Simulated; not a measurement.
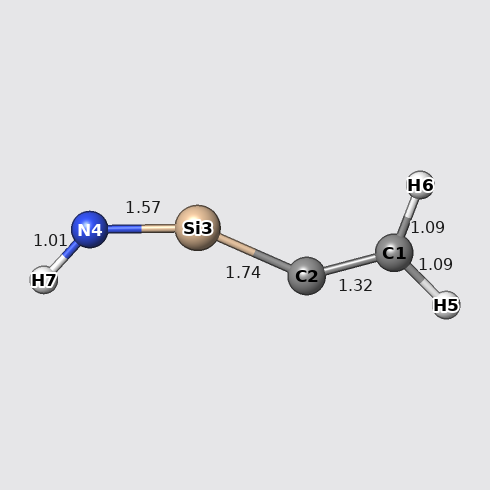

Bond lengths are marked in Å; every bond is drawn as one stick. The computed structure is the end point of a PBE0-D4/def2-TZVP optimisation. No frequency run is at hand to confirm it as a minimum.

Assign a bond order to each marked bond.

Answer. C1–C2 double; C1–H5 single; C1–H6 single; C2–Si3 double; Si3–N4 double; N4–H7 single.

Give the structure as SMILES.

Answer. C=C=[Si]=N

The PBE0-D4/def2-TZVP relaxation behind this (7 atoms in its input) took 26 s on 2 threads of Arm Neoverse V2. The host was shared, so the time is rough. The program was a development build.
